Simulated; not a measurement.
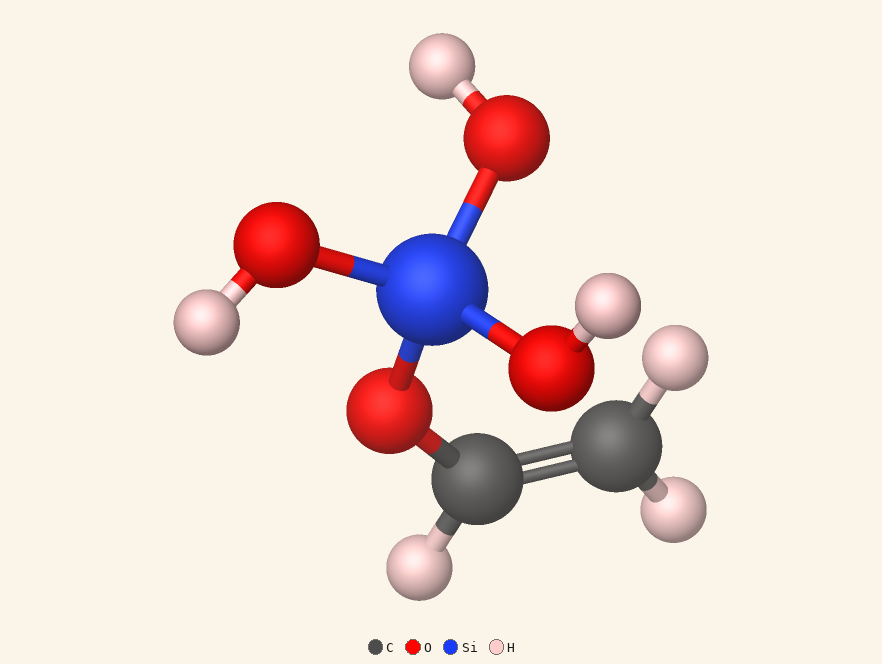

The geometry was computed by an optimisation with PBE0-D4/def2-TZVP. No frequency run is at hand to confirm it as a minimum.

Give the structural formula.

SMILES: C=CO[Si](O)(O)O

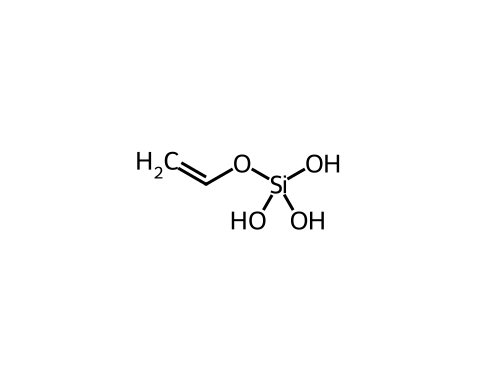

The PBE0-D4/def2-TZVP relaxation behind this took 31 s (wall time) on one NVIDIA H100 GPU, with 2 threads of AMD EPYC 7R13. Shared host and GPU; development build.
